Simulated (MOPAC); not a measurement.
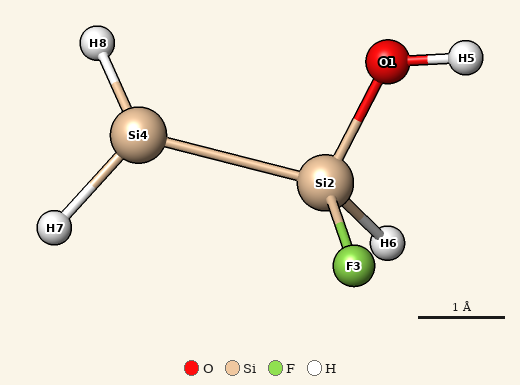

The structure (ball-and-stick view, seen at a tilt; atoms are numbered from 1 in the order of the input). Bond lengths as drawn: F–Si 1.62 Å, H–O 0.95 Å, H–Si 1.47 Å, O–Si 1.63 Å and Si–Si 2.26 Å.

# Si₂H₄OF: energy and gradient calculation

- system: Si₂H₄OF, multiplicity 2
- method: PM3, unrestricted (MOPAC 23.2.5)

The geometry comes from this level: GFN2-xTB.

The input (run.mop):
```
bonds doublet gradients disp 1scf pm3 aux(precision=9) threads=1


O      0.146610 +1     1.010110 +1    -1.362100 +1
Si     0.649920 +1     0.192660 +1    -0.050950 +1
F      1.149050 +1     1.305760 +1     1.021270 +1
Si    -1.268630 +1    -0.734350 +1     0.706590 +1
H      0.673370 +1     1.697000 +1    -1.760340 +1
H      1.929120 +1    -0.459740 +1    -0.342200 +1
H     -1.225900 +1    -1.439530 +1     1.994040 +1
H     -2.053540 +1    -1.571910 +1    -0.206310 +1
```

Run on 1 thread of Arm Neoverse N1, 54 GiB of memory available, shared host.

Command:
```bash
mopac run.mop
```

The program's output:
```
MOPAC v23.2.5
PM3 CALCULATION RESULTS

 *  PM3        - The PM3 Hamiltonian to be used
 *  DOUBLET    - SPIN STATE DEFINED AS A DOUBLET
 *  1SCF       - DO 1 SCF AND THEN STOP
 *  THREADS=1  - MULTI-THREADING NOT USED
 *  AUX        - OUTPUT AUXILIARY INFORMATION
 *  GRADIENTS  - ALL GRADIENTS TO BE PRINTED
 *  DISP       - PRINT DISPERSION AND HYDROGEN BOND ENERGIES
 *  BONDS      - FINAL BOND-ORDER MATRIX TO BE PRINTED
bonds doublet gradients disp 1scf pm3 aux(precision=9) threads=1

   ATOM   CHEMICAL          X               Y               Z
  NUMBER   SYMBOL      (ANGSTROMS)     (ANGSTROMS)     (ANGSTROMS)

     1       O          0.14661000  *   1.01011000  *  -1.36210000  *
     2      Si          0.64992000  *   0.19266000  *  -0.05095000  *
     3       F          1.14905000  *   1.30576000  *   1.02127000  *
     4      Si         -1.26863000  *  -0.73435000  *   0.70659000  *
     5       H          0.67337000  *   1.69700000  *  -1.76034000  *
     6       H          1.92912000  *  -0.45974000  *  -0.34220000  *
     7       H         -1.22590000  *  -1.43953000  *   1.99404000  *
     8       H         -2.05354000  *  -1.57191000  *  -0.20631000  *

          CARTESIAN COORDINATES

    NO.       ATOM           X           Y           Z

     1         O          0.1466      1.0101     -1.3621
     2        Si          0.6499      0.1927     -0.0510
     3         F          1.1490      1.3058      1.0213
     4        Si         -1.2686     -0.7344      0.7066
     5         H          0.6734      1.6970     -1.7603
     6         H          1.9291     -0.4597     -0.3422
     7         H         -1.2259     -1.4395      1.9940
     8         H         -2.0535     -1.5719     -0.2063

           Empirical Formula: H4 O Si2 F  =     8 atoms

      MOLECULAR POINT GROUP   :   C1

 DOUBLET STATE CALCULATION

          UHF CALCULATION, NO. OF ALPHA ELECTRONS =   13
                           NO. OF BETA  ELECTRONS =   12

 -------------------------------------------------------------------------------
 bonds doublet gradients disp 1scf pm3 aux(precision=9) threads=1

     1SCF WAS SPECIFIED, SO BFGS WAS NOT USED
     SCF FIELD WAS ACHIEVED

                              PM3 CALCULATION

          FINAL HEAT OF FORMATION =       -114.83053 KCAL/MOL =    -480.45092 KJ/MOL

          TOTAL ENERGY            =     -21712.62140 KCAL/MOL = ELECTRONIC ENERGY + CORE-CORE REPULSION
          ENERGY OF ATOMS         =      21597.79087 KCAL/MOL
                              SUM =       -114.83053 KCAL/MOL
          DISPERSION ENERGY       =          0.00000 KCAL/MOL
                              SUM =       -114.83053 KCAL/MOL = FINAL HEAT OF FORMATION

          TOTAL ENERGY            =       -941.54838 EV
          ELECTRONIC ENERGY       =      -2163.87583 EV
          CORE-CORE REPULSION     =       1222.32745 EV
          COSMO AREA              =        125.79 SQUARE ANGSTROMS
          COSMO VOLUME            =        118.91 CUBIC ANGSTROMS

          GRADIENT NORM           =         99.59814          =       35.21326 PER ATOM
          IONIZATION POTENTIAL    =          8.150264 EV
          ALPHA SOMO LUMO (EV)    =         -8.150 -1.469
          BETA  SOMO LUMO (EV)    =         -9.566 -1.713
          NO. OF ALPHA ELECTRONS  =         13
          NO. OF BETA  ELECTRONS  =         12
          MOLECULAR WEIGHT        =         95.2004         POINT GROUP:  C1

          MOLECULAR DIMENSIONS (Angstroms)

            Atom       Atom       Distance
            H     7    H     5     5.24790
            H     8    F     3     4.00519
           Si     4    H     6     2.27041

          SCF CALCULATIONS        =          1

          WALL-CLOCK TIME         =      0.016 SECONDS
          COMPUTATION TIME        =      0.014 SECONDS

          LARGEST ATOMIC GRADIENTS

          Atom     Label                     Cartesian Gradients           Cartesian Coordinates       |Gradient|
                                           X          Y          Z        X          Y          Z

             1       O                  13.850    -37.824     50.093    0.14661    1.01011   -1.36210     64.279
             2      Si                 -42.232    -16.310    -40.823    0.64992    0.19266   -0.05095     60.960
             4      Si                  24.820     20.473    -13.017   -1.26863   -0.73435    0.70659     34.707
             6       H                  -8.632     22.494      3.500    1.92912   -0.45974   -0.34220     24.346
             5       H                   4.147      8.194     -4.957    0.67337    1.69700   -1.76034     10.436
             3       F                   7.951      2.498      4.751    1.14905    1.30576    1.02127      9.594
             8       H                   1.877      0.514      5.993   -2.05354   -1.57191   -0.20631      6.301
             7       H                  -1.780     -0.039     -5.540   -1.22590   -1.43953    1.99404      5.820

       FINAL  POINT  AND  DERIVATIVES

   PARAMETER     ATOM    TYPE            VALUE        GRADIENT
      1          1  O    CARTESIAN X     0.146610     13.850155  KCAL/ANGSTROM
      2          1  O    CARTESIAN Y     1.010110    -37.824399  KCAL/ANGSTROM
      3          1  O    CARTESIAN Z    -1.362100     50.093148  KCAL/ANGSTROM
      4          2 Si    CARTESIAN X     0.649920    -42.232147  KCAL/ANGSTROM
      5          2 Si    CARTESIAN Y     0.192660    -16.310149  KCAL/ANGSTROM
      6          2 Si    CARTESIAN Z    -0.050950    -40.823095  KCAL/ANGSTROM
      7          3  F    CARTESIAN X     1.149050      7.951199  KCAL/ANGSTROM
      8          3  F    CARTESIAN Y     1.305760      2.497761  KCAL/ANGSTROM
      9          3  F    CARTESIAN Z     1.021270      4.751316  KCAL/ANGSTROM
     10          4 Si    CARTESIAN X    -1.268630     24.819602  KCAL/ANGSTROM
     11          4 Si    CARTESIAN Y    -0.734350     20.472845  KCAL/ANGSTROM
     12          4 Si    CARTESIAN Z     0.706590    -13.016558  KCAL/ANGSTROM
     13          5  H    CARTESIAN X     0.673370      4.146544  KCAL/ANGSTROM
     14          5  H    CARTESIAN Y     1.697000      8.194499  KCAL/ANGSTROM
     15          5  H    CARTESIAN Z    -1.760340     -4.957174  KCAL/ANGSTROM
     16          6  H    CARTESIAN X     1.929120     -8.632195  KCAL/ANGSTROM
     17          6  H    CARTESIAN Y    -0.459740     22.494145  KCAL/ANGSTROM
     18          6  H    CARTESIAN Z    -0.342200      3.499764  KCAL/ANGSTROM
     19          7  H    CARTESIAN X    -1.225900     -1.780185  KCAL/ANGSTROM
     20          7  H    CARTESIAN Y    -1.439530     -0.038587  KCAL/ANGSTROM
     21          7  H    CARTESIAN Z     1.994040     -5.540426  KCAL/ANGSTROM
     22          8  H    CARTESIAN X    -2.053540      1.877026  KCAL/ANGSTROM
     23          8  H    CARTESIAN Y    -1.571910      0.513884  KCAL/ANGSTROM
     24          8  H    CARTESIAN Z    -0.206310      5.993025  KCAL/ANGSTROM

   ATOM   CHEMICAL          X               Y               Z
  NUMBER   SYMBOL      (ANGSTROMS)     (ANGSTROMS)     (ANGSTROMS)

     1       O          0.14661000  *   1.01011000  *  -1.36210000  *
     2      Si          0.64992000  *   0.19266000  *  -0.05095000  *
     3       F          1.14905000  *   1.30576000  *   1.02127000  *
     4      Si         -1.26863000  *  -0.73435000  *   0.70659000  *
     5       H          0.67337000  *   1.69700000  *  -1.76034000  *
     6       H          1.92912000  *  -0.45974000  *  -0.34220000  *
     7       H         -1.22590000  *  -1.43953000  *   1.99404000  *
     8       H         -2.05354000  *  -1.57191000  *  -0.20631000  *

                             CARTESIAN COORDINATES

   1    O        0.146610000     1.010110000    -1.362100000
   2   Si        0.649920000     0.192660000    -0.050950000
   3    F        1.149050000     1.305760000     1.021270000
   4   Si       -1.268630000    -0.734350000     0.706590000
   5    H        0.673370000     1.697000000    -1.760340000
   6    H        1.929120000    -0.459740000    -0.342200000
   7    H       -1.225900000    -1.439530000     1.994040000
   8    H       -2.053540000    -1.571910000    -0.206310000

           Empirical Formula: H4 O Si2 F  =     8 atoms

      MOLECULAR POINT GROUP   :   C1

          ALPHA EIGENVALUES
 -36.01421 -21.09975 -17.51784 -16.52688 -16.05173 -15.62182 -14.99968 -13.60891
 -12.27549 -11.72161 -11.11462 -10.00048  -8.15026  -1.46891   1.22858   1.30803
   1.94763   2.21794   2.26436   5.50699

           BETA EIGENVALUES
 -36.01451 -21.08139 -17.50911 -16.48800 -16.04805 -15.62560 -14.97177 -13.53259
 -12.22081 -11.69638 -10.94213  -9.56551  -1.71334  -0.86918   1.21366   1.46231
   2.06793   2.40472   2.56270   5.49513

              NET ATOMIC CHARGES AND DIPOLE CONTRIBUTIONS

  ATOM NO.   TYPE          CHARGE      No. of ELECS.   s-Pop       p-Pop
    1          O          -0.515567        6.5156     1.73991     4.77566
    2         Si           0.770484        3.2295     0.94145     2.28807
    3          F          -0.304359        7.3044     1.61692     5.68744
    4         Si           0.253888        3.7461     1.13901     2.60711
    5          H           0.206029        0.7940     0.79397
    6          H          -0.157651        1.1577     1.15765
    7          H          -0.130063        1.1301     1.13006
    8          H          -0.122760        1.1228     1.12276
 DIPOLE           X         Y         Z       TOTAL
 POINT-CHG.    -0.002    -0.739    -0.054     0.741
 HYBRID         0.640    -0.252    -0.452     0.823
 SUM            0.638    -0.991    -0.506     1.282

          ATOMIC ORBITAL ELECTRON POPULATIONS

     Atom    s        px        py        pz
    1  O   1.73991   1.64564   1.54209   1.58793
    2 Si   0.94145   0.84060   0.80577   0.64170
    3  F   1.61692   1.94722   1.86233   1.87788
    4 Si   1.13901   0.86892   0.87790   0.86028
    5  H   0.79397
    6  H   1.15765
    7  H   1.13006
    8  H   1.12276

                    (SZ)    =    0.500000
                    (S**2)  =    0.778591

          ATOMIC ORBITAL SPIN POPULATIONS

    Atom   Total    s     px     py     pz
         Atomic
    1  O  0.0044 -0.001  0.001 -0.000  0.004
    2 Si -0.1158 -0.034 -0.048 -0.024 -0.009
    3  F -0.0003  0.003 -0.004 -0.002  0.002
    4 Si  1.1859  0.207  0.307  0.555  0.116
    5  H -0.0037 -0.004
    6  H  0.0746  0.075
    7  H -0.0720 -0.072
    8  H -0.0731 -0.073

          BONDING CONTRIBUTION OF EACH ALPHA M.O.

  0.5029  0.8080  0.8278  0.2886  0.3775  0.1743  0.7198  0.3803  0.3180  0.9683
  0.5238  0.6791  0.2348 -1.0438 -0.9693 -0.9355 -0.9966 -0.9598 -0.9504 -0.9480

          BONDING CONTRIBUTION OF EACH BETA  M.O.

  0.5021  0.8156  0.8264  0.2707  0.3548  0.1747  0.7449  0.3877  0.3213  0.9452
  0.5748  0.8341 -0.6267 -0.5293 -0.8873 -0.9772 -0.9679 -0.9166 -0.8943 -0.9527

            (VALENCIES)   BOND ORDERS

     1  O     (1.961)     2 Si 0.932     5  H 0.928     3  F 0.056     6  H 0.027

     2 Si     (3.730)     4 Si 0.949     1  O 0.932     6  H 0.901     3  F 0.898

     3  F     (1.002)     2 Si 0.898     1  O 0.056     4 Si 0.021     6  H 0.014

     4 Si     (3.871)     8  H 0.959     7  H 0.955     2 Si 0.949     3  F 0.021     5  H 0.020

     5  H     (0.958)     1  O 0.928     4 Si 0.020

     6  H     (0.975)     2 Si 0.901     1  O 0.027     3  F 0.014

     7  H     (0.983)     4 Si 0.955

     8  H     (0.985)     4 Si 0.959

 *                    *
 * JOB ENDED NORMALLY *
 *                    *

 TOTAL JOB TIME:             0.02 SECONDS

 == MOPAC DONE ==
```

Summary:

- outcome: converged
- total energy: −34.601265 hartree
- dispersion energy: 0.000000 hartree
- heat of formation: −114.83 kcal/mol
- basis functions: 20
- largest force: 2.787 eV/Å
- ⟨S²⟩: 0.779
- dipole moment: 1.28 D
- peak memory: 0.12 GiB

Notes:

MOPAC's energies along a path are heats of formation.
